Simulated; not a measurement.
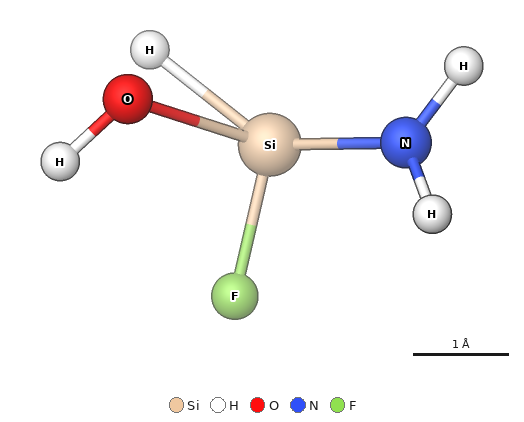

*The structure as given in the input (ball-and-stick view, seen at a tilt).*

Run report: SiNH$_{4}$OF, molecular dynamics (part 1 of 3)

System: SiNH$_{4}$OF.
Method: RKS PBE0-D4/def2-SVP.

It belongs to a series of runs on one base structure; here: dynamics from the highest image of the converged band.

**What the program printed**
```
Engine: dft, aarch64-unknown-linux-gnu
Functional definition: PBE0
  parameter a = 0.25
  parameter kappa = 0.804
  parameter beta = 0.06672455060314922
  exchange = (1 - a)*pbe_x(kappa = kappa, mu = beta*pi^2/3) + a*exact_x
  correlation = pbe_c(beta = beta)
828 factors; integrals over basis functions are off by at most 4.9e-4 eV
mean field evaluation 1: about -14171.4477 eV, gradient 6.8e1 eV
mean field evaluation 2: about -14158.0060 eV, gradient 1.0e2 eV
mean field evaluation 4: about -14179.7885 eV, gradient 6.1e0 eV
mean field evaluation 8: about -14179.8729 eV, gradient 1.0e-1 eV
mean field -14179.87295735 eV, -521.1007197197 hartree, gradient 2.2e-5 eV, S^2 0.000000; 0 other end points of the search recorded, 0 dependent functions left out
the calculation of the forces begins
reference -14179.87298075 eV, -521.1007205795 hartree; 21, 21 occupied and 59, 59 virtual orbitals, 828 factors
md step     0: t =     0.00 fs  T =   300.0 K  F+E_penalty+E_count = -14179.98143769 eV  E_kin = 0.232668 eV  conserved = -14179.74876969 eV  (26 SCF iters)
these checks for a lower state are left out or cut short: starts, cluster_reference, orbital_swaps, neighbouring_geometries, increment
828 factors; integrals over basis functions are off by at most 4.5e-4 eV
mean field evaluation 16: about -14179.8513 eV, gradient 1.1e0 eV
mean field -14179.86622988 eV, -521.1004724895 hartree, gradient 5.3e-6 eV, S^2 0.000000; 0 other end points of the search recorded, 0 dependent functions left out
the calculation of the forces begins
reference -14179.86625329 eV, -521.1004733498 hartree; 21, 21 occupied and 59, 59 virtual orbitals, 828 factors
md step     1: t =     0.50 fs  T =   291.9 K  F+E_penalty+E_count = -14179.97497966 eV  E_kin = 0.226351 eV  conserved = -14179.74862855 eV  (30 SCF iters)
[... from here on the SCF iterations and repeated set-up lines of each step are left out, up to the last step ...]
md step     2: t =     1.00 fs  T =   270.5 K  F+E_penalty+E_count = -14179.95789933 eV  E_kin = 0.209756 eV  conserved = -14179.74814306 eV  (30 SCF iters)
md step     3: t =     1.50 fs  T =   245.4 K  F+E_penalty+E_count = -14179.93785448 eV  E_kin = 0.190338 eV  conserved = -14179.74751697 eV  (30 SCF iters)
md step     4: t =     2.00 fs  T =   228.8 K  F+E_penalty+E_count = -14179.92451229 eV  E_kin = 0.177433 eV  conserved = -14179.74707959 eV  (30 SCF iters)
md step     5: t =     2.50 fs  T =   228.9 K  F+E_penalty+E_count = -14179.92459507 eV  E_kin = 0.177536 eV  conserved = -14179.74705905 eV  (27 SCF iters)
md step     6: t =     3.00 fs  T =   246.4 K  F+E_penalty+E_count = -14179.93850431 eV  E_kin = 0.191105 eV  conserved = -14179.74739887 eV  (27 SCF iters)
md step     7: t =     3.50 fs  T =   275.1 K  F+E_penalty+E_count = -14179.96113703 eV  E_kin = 0.213322 eV  conserved = -14179.74781458 eV  (27 SCF iters)
md step     8: t =     4.00 fs  T =   307.0 K  F+E_penalty+E_count = -14179.98609526 eV  E_kin = 0.238066 eV  conserved = -14179.74802918 eV  (27 SCF iters)
md step     9: t =     4.50 fs  T =   337.8 K  F+E_penalty+E_count = -14180.00992717 eV  E_kin = 0.261977 eV  conserved = -14179.74795003 eV  (27 SCF iters)
md step    10: t =     5.00 fs  T =   368.8 K  F+E_penalty+E_count = -14180.03372460 eV  E_kin = 0.286043 eV  conserved = -14179.74768170 eV  (26 SCF iters)
md step    11: t =     5.50 fs  T =   405.2 K  F+E_penalty+E_count = -14180.06173193 eV  E_kin = 0.314287 eV  conserved = -14179.74744477 eV  (26 SCF iters)
md step    12: t =     6.00 fs  T =   452.1 K  F+E_penalty+E_count = -14180.09812086 eV  E_kin = 0.350630 eV  conserved = -14179.74749066 eV  (26 SCF iters)
md step    13: t =     6.50 fs  T =   509.7 K  F+E_penalty+E_count = -14180.14329383 eV  E_kin = 0.395271 eV  conserved = -14179.74802297 eV  (26 SCF iters)
md step    14: t =     7.00 fs  T =   569.9 K  F+E_penalty+E_count = -14180.19105299 eV  E_kin = 0.441987 eV  conserved = -14179.74906579 eV  (26 SCF iters, 3 dispersion substeps)
md step    15: t =     7.50 fs  T =   616.9 K  F+E_penalty+E_count = -14180.22868643 eV  E_kin = 0.478446 eV  conserved = -14179.75024007 eV  (26 SCF iters, 3 dispersion substeps)
md step    16: t =     8.00 fs  T =   634.9 K  F+E_penalty+E_count = -14180.24301011 eV  E_kin = 0.492375 eV  conserved = -14179.75063513 eV  (28 SCF iters, 3 dispersion substeps)
md step    17: t =     8.50 fs  T =   624.0 K  F+E_penalty+E_count = -14180.23332534 eV  E_kin = 0.483972 eV  conserved = -14179.74935364 eV  (28 SCF iters, 3 dispersion substeps)
md step    18: t =     9.00 fs  T =   613.0 K  F+E_penalty+E_count = -14180.22240273 eV  E_kin = 0.475439 eV  conserved = -14179.74696387 eV  (26 SCF iters, 3 dispersion substeps)
md step    19: t =     9.50 fs  T =   644.9 K  F+E_penalty+E_count = -14180.24609061 eV  E_kin = 0.500179 eV  conserved = -14179.74591197 eV  (28 SCF iters, 3 dispersion substeps)
md step    20: t =    10.00 fs  T =   736.9 K  F+E_penalty+E_count = -14180.31917853 eV  E_kin = 0.571486 eV  conserved = -14179.74769211 eV  (27 SCF iters, 3 dispersion substeps)
md step    21: t =    10.50 fs  T =   857.9 K  F+E_penalty+E_count = -14180.41592159 eV  E_kin = 0.665352 eV  conserved = -14179.75057006 eV  (27 SCF iters, 3 dispersion substeps)
md step    22: t =    11.00 fs  T =   956.2 K  F+E_penalty+E_count = -14180.49368811 eV  E_kin = 0.741615 eV  conserved = -14179.75207353 eV  (27 SCF iters, 3 dispersion substeps)
md step    23: t =    11.50 fs  T =  1000.7 K  F+E_penalty+E_count = -14180.52786131 eV  E_kin = 0.776097 eV  conserved = -14179.75176396 eV  (28 SCF iters, 3 dispersion substeps)
md step    24: t =    12.00 fs  T =   992.3 K  F+E_penalty+E_count = -14180.52020613 eV  E_kin = 0.769593 eV  conserved = -14179.75061292 eV  (28 SCF iters, 3 dispersion substeps)
md step    25: t =    12.50 fs  T =   950.2 K  F+E_penalty+E_count = -14180.48635084 eV  E_kin = 0.736907 eV  conserved = -14179.74944412 eV  (28 SCF iters, 3 dispersion substeps)
md step    26: t =    13.00 fs  T =   896.3 K  F+E_penalty+E_count = -14180.44361892 eV  E_kin = 0.695129 eV  conserved = -14179.74849026 eV  (28 SCF iters, 3 dispersion substeps)
md step    27: t =    13.50 fs  T =   849.8 K  F+E_penalty+E_count = -14180.40680433 eV  E_kin = 0.659100 eV  conserved = -14179.74770384 eV  (28 SCF iters, 3 dispersion substeps)
md step    28: t =    14.00 fs  T =   826.8 K  F+E_penalty+E_count = -14180.38828242 eV  E_kin = 0.641214 eV  conserved = -14179.74706797 eV  (28 SCF iters, 3 dispersion substeps)
md step    29: t =    14.50 fs  T =   839.7 K  F+E_penalty+E_count = -14180.39796843 eV  E_kin = 0.651275 eV  conserved = -14179.74669370 eV  (29 SCF iters, 3 dispersion substeps)
md step    30: t =    15.00 fs  T =   895.8 K  F+E_penalty+E_count = -14180.44152294 eV  E_kin = 0.694738 eV  conserved = -14179.74678483 eV  (29 SCF iters, 3 dispersion substeps)
md step    31: t =    15.50 fs  T =   992.4 K  F+E_penalty+E_count = -14180.51723044 eV  E_kin = 0.769663 eV  conserved = -14179.74756768 eV  (27 SCF iters, 3 dispersion substeps)
md step    32: t =    16.00 fs  T =  1113.5 K  F+E_penalty+E_count = -14180.61273374 eV  E_kin = 0.863562 eV  conserved = -14179.74917222 eV  (29 SCF iters, 3 dispersion substeps)
md step    33: t =    16.50 fs  T =  1227.9 K  F+E_penalty+E_count = -14180.70365939 eV  E_kin = 0.952277 eV  conserved = -14179.75138194 eV  (29 SCF iters, 3 dispersion substeps)
md step    34: t =    17.00 fs  T =  1295.6 K  F+E_penalty+E_count = -14180.75803339 eV  E_kin = 1.004795 eV  conserved = -14179.75323879 eV  (28 SCF iters, 3 dispersion substeps)
md step    35: t =    17.50 fs  T =  1287.8 K  F+E_penalty+E_count = -14180.75177515 eV  E_kin = 0.998800 eV  conserved = -14179.75297504 eV  (29 SCF iters, 3 dispersion substeps)
md step    36: t =    18.00 fs  T =  1217.9 K  F+E_penalty+E_count = -14180.69408393 eV  E_kin = 0.944568 eV  conserved = -14179.74951628 eV  (29 SCF iters, 3 dispersion substeps)
md step    37: t =    18.50 fs  T =  1152.4 K  F+E_penalty+E_count = -14180.63905810 eV  E_kin = 0.893759 eV  conserved = -14179.74529950 eV  (26 SCF iters, 3 dispersion substeps)
md step    38: t =    19.00 fs  T =  1164.1 K  F+E_penalty+E_count = -14180.64786213 eV  E_kin = 0.902830 eV  conserved = -14179.74503170 eV  (28 SCF iters, 3 dispersion substeps)
md step    39: t =    19.50 fs  T =  1257.9 K  F+E_penalty+E_count = -14180.72453753 eV  E_kin = 0.975558 eV  conserved = -14179.74897986 eV  (28 SCF iters, 3 dispersion substeps)
md step    40: t =    20.00 fs  T =  1366.5 K  F+E_penalty+E_count = -14180.81237277 eV  E_kin = 1.059802 eV  conserved = -14179.75257078 eV  (28 SCF iters, 3 dispersion substeps)
md step    41: t =    20.50 fs  T =  1421.7 K  F+E_penalty+E_count = -14180.85578585 eV  E_kin = 1.102641 eV  conserved = -14179.75314506 eV  (28 SCF iters, 3 dispersion substeps)
md step    42: t =    21.00 fs  T =  1404.5 K  F+E_penalty+E_count = -14180.84093258 eV  E_kin = 1.089257 eV  conserved = -14179.75167529 eV  (28 SCF iters, 3 dispersion substeps)
md step    43: t =    21.50 fs  T =  1335.9 K  F+E_penalty+E_count = -14180.78594463 eV  E_kin = 1.036085 eV  conserved = -14179.74985919 eV  (28 SCF iters, 3 dispersion substeps)
md step    44: t =    22.00 fs  T =  1248.7 K  F+E_penalty+E_count = -14180.71693039 eV  E_kin = 0.968459 eV  conserved = -14179.74847148 eV  (29 SCF iters, 3 dispersion substeps)
md step    45: t =    22.50 fs  T =  1170.3 K  F+E_penalty+E_count = -14180.65519085 eV  E_kin = 0.907634 eV  conserved = -14179.74755716 eV  (28 SCF iters, 3 dispersion substeps)
md step    46: t =    23.00 fs  T =  1119.5 K  F+E_penalty+E_count = -14180.61522391 eV  E_kin = 0.868224 eV  conserved = -14179.74699944 eV  (28 SCF iters, 3 dispersion substeps)
md step    47: t =    23.50 fs  T =  1107.6 K  F+E_penalty+E_count = -14180.60579905 eV  E_kin = 0.858995 eV  conserved = -14179.74680455 eV  (28 SCF iters, 3 dispersion substeps)
md step    48: t =    24.00 fs  T =  1137.9 K  F+E_penalty+E_count = -14180.62965970 eV  E_kin = 0.882529 eV  conserved = -14179.74713067 eV  (28 SCF iters, 3 dispersion substeps)
md step    49: t =    24.50 fs  T =  1203.0 K  F+E_penalty+E_count = -14180.68120862 eV  E_kin = 0.933010 eV  conserved = -14179.74819813 eV  (29 SCF iters, 3 dispersion substeps)
md step    50: t =    25.00 fs  T =  1281.0 K  F+E_penalty+E_count = -14180.74361002 eV  E_kin = 0.993520 eV  conserved = -14179.75008961 eV  (29 SCF iters, 3 dispersion substeps)
md step    51: t =    25.50 fs  T =  1336.1 K  F+E_penalty+E_count = -14180.78858447 eV  E_kin = 1.036228 eV  conserved = -14179.75235610 eV  (29 SCF iters, 3 dispersion substeps)
md step    52: t =    26.00 fs  T =  1329.7 K  F+E_penalty+E_count = -14180.78477929 eV  E_kin = 1.031229 eV  conserved = -14179.75355063 eV  (29 SCF iters, 3 dispersion substeps)
md step    53: t =    26.50 fs  T =  1248.9 K  F+E_penalty+E_count = -14180.72022655 eV  E_kin = 0.968560 eV  conserved = -14179.75166648 eV  (28 SCF iters, 3 dispersion substeps)
md step    54: t =    27.00 fs  T =  1137.7 K  F+E_penalty+E_count = -14180.62921492 eV  E_kin = 0.882318 eV  conserved = -14179.74689704 eV  (29 SCF iters, 3 dispersion substeps)
md step    55: t =    27.50 fs  T =  1083.1 K  F+E_penalty+E_count = -14180.58391862 eV  E_kin = 0.840006 eV  conserved = -14179.74391224 eV  (28 SCF iters, 3 dispersion substeps)
md step    56: t =    28.00 fs  T =  1135.4 K  F+E_penalty+E_count = -14180.62716117 eV  E_kin = 0.880600 eV  conserved = -14179.74656117 eV  (26 SCF iters, 3 dispersion substeps)
md step    57: t =    28.50 fs  T =  1250.2 K  F+E_penalty+E_count = -14180.72117130 eV  E_kin = 0.969633 eV  conserved = -14179.75153880 eV  (29 SCF iters, 3 dispersion substeps)
md step    58: t =    29.00 fs  T =  1338.3 K  F+E_penalty+E_count = -14180.79166372 eV  E_kin = 1.037946 eV  conserved = -14179.75371784 eV  (29 SCF iters, 3 dispersion substeps)
md step    59: t =    29.50 fs  T =  1351.2 K  F+E_penalty+E_count = -14180.80043074 eV  E_kin = 1.047908 eV  conserved = -14179.75252276 eV  (29 SCF iters, 3 dispersion substeps)
md step    60: t =    30.00 fs  T =  1300.8 K  F+E_penalty+E_count = -14180.75905155 eV  E_kin = 1.008886 eV  conserved = -14179.75016563 eV  (29 SCF iters, 3 dispersion substeps)
md step    61: t =    30.50 fs  T =  1226.7 K  F+E_penalty+E_count = -14180.69975770 eV  E_kin = 0.951414 eV  conserved = -14179.74834332 eV  (29 SCF iters, 3 dispersion substeps)
md step    62: t =    31.00 fs  T =  1163.3 K  F+E_penalty+E_count = -14180.64962718 eV  E_kin = 0.902177 eV  conserved = -14179.74745061 eV  (29 SCF iters, 3 dispersion substeps)
md step    63: t =    31.50 fs  T =  1129.1 K  F+E_penalty+E_count = -14180.62287253 eV  E_kin = 0.875686 eV  conserved = -14179.74718695 eV  (28 SCF iters, 3 dispersion substeps)
md step    64: t =    32.00 fs  T =  1130.6 K  F+E_penalty+E_count = -14180.62407643 eV  E_kin = 0.876853 eV  conserved = -14179.74722327 eV  (29 SCF iters, 3 dispersion substeps)
md step    65: t =    32.50 fs  T =  1167.1 K  F+E_penalty+E_count = -14180.65267892 eV  E_kin = 0.905182 eV  conserved = -14179.74749734 eV  (29 SCF iters, 3 dispersion substeps)
md step    66: t =    33.00 fs  T =  1232.4 K  F+E_penalty+E_count = -14180.70397309 eV  E_kin = 0.955781 eV  conserved = -14179.74819243 eV  (29 SCF iters, 3 dispersion substeps)
md step    67: t =    33.50 fs  T =  1311.5 K  F+E_penalty+E_count = -14180.76671973 eV  E_kin = 1.017184 eV  conserved = -14179.74953536 eV  (29 SCF iters, 3 dispersion substeps)
md step    68: t =    34.00 fs  T =  1378.4 K  F+E_penalty+E_count = -14180.82050141 eV  E_kin = 1.069052 eV  conserved = -14179.75144966 eV  (29 SCF iters, 3 dispersion substeps)
md step    69: t =    34.50 fs  T =  1399.1 K  F+E_penalty+E_count = -14180.83819772 eV  E_kin = 1.085119 eV  conserved = -14179.75307920 eV  (28 SCF iters, 3 dispersion substeps)
md step    70: t =    35.00 fs  T =  1350.6 K  F+E_penalty+E_count = -14180.80014358 eV  E_kin = 1.047487 eV  conserved = -14179.75265678 eV  (29 SCF iters, 3 dispersion substeps)
md step    71: t =    35.50 fs  T =  1251.4 K  F+E_penalty+E_count = -14180.71955397 eV  E_kin = 0.970510 eV  conserved = -14179.74904355 eV  (28 SCF iters, 3 dispersion substeps)
md step    72: t =    36.00 fs  T =  1173.0 K  F+E_penalty+E_count = -14180.65454231 eV  E_kin = 0.909767 eV  conserved = -14179.74477503 eV  (29 SCF iters, 3 dispersion substeps)
md step    73: t =    36.50 fs  T =  1190.1 K  F+E_penalty+E_count = -14180.66782173 eV  E_kin = 0.922970 eV  conserved = -14179.74485143 eV  (29 SCF iters, 3 dispersion substeps)
md step    74: t =    37.00 fs  T =  1300.3 K  F+E_penalty+E_count = -14180.75789277 eV  E_kin = 1.008426 eV  conserved = -14179.74946705 eV  (29 SCF iters, 3 dispersion substeps)
md step    75: t =    37.50 fs  T =  1422.6 K  F+E_penalty+E_count = -14180.85679437 eV  E_kin = 1.103305 eV  conserved = -14179.75348983 eV  (25 SCF iters, 3 dispersion substeps)
md step    76: t =    38.00 fs  T =  1478.7 K  F+E_penalty+E_count = -14180.90072096 eV  E_kin = 1.146848 eV  conserved = -14179.75387302 eV  (28 SCF iters, 3 dispersion substeps)
md step    77: t =    38.50 fs  T =  1451.1 K  F+E_penalty+E_count = -14180.87714810 eV  E_kin = 1.125450 eV  conserved = -14179.75169802 eV  (29 SCF iters, 3 dispersion substeps)
md step    78: t =    39.00 fs  T =  1372.8 K  F+E_penalty+E_count = -14180.81380238 eV  E_kin = 1.064677 eV  conserved = -14179.74912515 eV  (29 SCF iters, 3 dispersion substeps)
md step    79: t =    39.50 fs  T =  1289.7 K  F+E_penalty+E_count = -14180.74767509 eV  E_kin = 1.000266 eV  conserved = -14179.74740891 eV  (28 SCF iters, 3 dispersion substeps)
md step    80: t =    40.00 fs  T =  1235.4 K  F+E_penalty+E_count = -14180.70489701 eV  E_kin = 0.958138 eV  conserved = -14179.74675931 eV  (29 SCF iters, 3 dispersion substeps)
md step    81: t =    40.50 fs  T =  1223.9 K  F+E_penalty+E_count = -14180.69603307 eV  E_kin = 0.949182 eV  conserved = -14179.74685151 eV  (28 SCF iters, 3 dispersion substeps)
md step    82: t =    41.00 fs  T =  1254.2 K  F+E_penalty+E_count = -14180.72001592 eV  E_kin = 0.972675 eV  conserved = -14179.74734065 eV  (28 SCF iters, 3 dispersion substeps)
md step    83: t =    41.50 fs  T =  1316.4 K  F+E_penalty+E_count = -14180.76905411 eV  E_kin = 1.020918 eV  conserved = -14179.74813626 eV  (28 SCF iters, 3 dispersion substeps)
md step    84: t =    42.00 fs  T =  1393.7 K  F+E_penalty+E_count = -14180.83025210 eV  E_kin = 1.080874 eV  conserved = -14179.74937784 eV  (29 SCF iters, 3 dispersion substeps)
md step    85: t =    42.50 fs  T =  1461.0 K  F+E_penalty+E_count = -14180.88423629 eV  E_kin = 1.133088 eV  conserved = -14179.75114865 eV  (29 SCF iters, 3 dispersion substeps)
md step    86: t =    43.00 fs  T =  1485.6 K  F+E_penalty+E_count = -14180.90517583 eV  E_kin = 1.152203 eV  conserved = -14179.75297262 eV  (28 SCF iters, 3 dispersion substeps)
md step    87: t =    43.50 fs  T =  1439.1 K  F+E_penalty+E_count = -14180.86952034 eV  E_kin = 1.116140 eV  conserved = -14179.75338018 eV  (28 SCF iters, 3 dispersion substeps)
md step    88: t =    44.00 fs  T =  1324.8 K  F+E_penalty+E_count = -14180.77817508 eV  E_kin = 1.027497 eV  conserved = -14179.75067765 eV  (28 SCF iters, 3 dispersion substeps)
md step    89: t =    44.50 fs  T =  1201.5 K  F+E_penalty+E_count = -14180.67778516 eV  E_kin = 0.931871 eV  conserved = -14179.74591435 eV  (28 SCF iters, 3 dispersion substeps)
md step    90: t =    45.00 fs  T =  1155.4 K  F+E_penalty+E_count = -14180.64014188 eV  E_kin = 0.896076 eV  conserved = -14179.74406613 eV  (28 SCF iters, 3 dispersion substeps)
md step    91: t =    45.50 fs  T =  1217.1 K  F+E_penalty+E_count = -14180.69162975 eV  E_kin = 0.943928 eV  conserved = -14179.74770156 eV  (28 SCF iters, 3 dispersion substeps)
md step    92: t =    46.00 fs  T =  1323.8 K  F+E_penalty+E_count = -14180.77925325 eV  E_kin = 1.026650 eV  conserved = -14179.75260340 eV  (27 SCF iters, 3 dispersion substeps)
md step    93: t =    46.50 fs  T =  1384.2 K  F+E_penalty+E_count = -14180.82786368 eV  E_kin = 1.073559 eV  conserved = -14179.75430429 eV  (26 SCF iters, 3 dispersion substeps)
md step    94: t =    47.00 fs  T =  1357.3 K  F+E_penalty+E_count = -14180.80549640 eV  E_kin = 1.052662 eV  conserved = -14179.75283423 eV  (28 SCF iters, 3 dispersion substeps)
md step    95: t =    47.50 fs  T =  1261.3 K  F+E_penalty+E_count = -14180.72846972 eV  E_kin = 0.978202 eV  conserved = -14179.75026779 eV  (28 SCF iters, 3 dispersion substeps)
md step    96: t =    48.00 fs  T =  1141.1 K  F+E_penalty+E_count = -14180.63307690 eV  E_kin = 0.885019 eV  conserved = -14179.74805762 eV  (28 SCF iters, 3 dispersion substeps)
md step    97: t =    48.50 fs  T =  1039.2 K  F+E_penalty+E_count = -14180.55267204 eV  E_kin = 0.805970 eV  conserved = -14179.74670237 eV  (28 SCF iters, 3 dispersion substeps)
md step    98: t =    49.00 fs  T =   982.7 K  F+E_penalty+E_count = -14180.50839619 eV  E_kin = 0.762166 eV  conserved = -14179.74623008 eV  (27 SCF iters, 3 dispersion substeps)
md step    99: t =    49.50 fs  T =   981.6 K  F+E_penalty+E_count = -14180.50776591 eV  E_kin = 0.761257 eV  conserved = -14179.74650873 eV  (27 SCF iters, 3 dispersion substeps)
md step   100: t =    50.00 fs  T =  1030.2 K  F+E_penalty+E_count = -14180.54633188 eV  E_kin = 0.798950 eV  conserved = -14179.74738196 eV  (28 SCF iters, 3 dispersion substeps)
md step   101: t =    50.50 fs  T =  1110.6 K  F+E_penalty+E_count = -14180.61006647 eV  E_kin = 0.861310 eV  conserved = -14179.74875640 eV  (27 SCF iters, 3 dispersion substeps)
md step   102: t =    51.00 fs  T =  1194.9 K  F+E_penalty+E_count = -14180.67723058 eV  E_kin = 0.926684 eV  conserved = -14179.75054692 eV  (27 SCF iters, 3 dispersion substeps)
md step   103: t =    51.50 fs  T =  1248.6 K  F+E_penalty+E_count = -14180.72070383 eV  E_kin = 0.968340 eV  conserved = -14179.75236427 eV  (28 SCF iters, 3 dispersion substeps)
md step   104: t =    52.00 fs  T =  1240.6 K  F+E_penalty+E_count = -14180.71528545 eV  E_kin = 0.962170 eV  conserved = -14179.75311550 eV  (28 SCF iters, 3 dispersion substeps)
md step   105: t =    52.50 fs  T =  1164.7 K  F+E_penalty+E_count = -14180.65466311 eV  E_kin = 0.903308 eV  conserved = -14179.75135510 eV  (28 SCF iters, 3 dispersion substeps)
md step   106: t =    53.00 fs  T =  1061.5 K  F+E_penalty+E_count = -14180.57057572 eV  E_kin = 0.823232 eV  conserved = -14179.74734347 eV  (29 SCF iters, 3 dispersion substeps)
md step   107: t =    53.50 fs  T =  1005.8 K  F+E_penalty+E_count = -14180.52471834 eV  E_kin = 0.780067 eV  conserved = -14179.74465102 eV  (29 SCF iters, 3 dispersion substeps)
md step   108: t =    54.00 fs  T =  1044.7 K  F+E_penalty+E_count = -14180.55664188 eV  E_kin = 0.810257 eV  conserved = -14179.74638468 eV  (29 SCF iters, 3 dispersion substeps)
md step   109: t =    54.50 fs  T =  1149.0 K  F+E_penalty+E_count = -14180.64156421 eV  E_kin = 0.891139 eV  conserved = -14179.75042502 eV  (29 SCF iters, 3 dispersion substeps)
```

The PBE0-D4/def2-SVP dynamics run behind this (8 atoms in its input) took 8.5 min on one thread of Arm Neoverse V1, with a peak memory of 0.14 GiB. Command: `dft run input.yaml --threads 1 --pin off --max-ram 2048MiB --backend cpu --events-out ev --progress --plain --runs-dir out`. The host was shared with other jobs. The program was a development build.
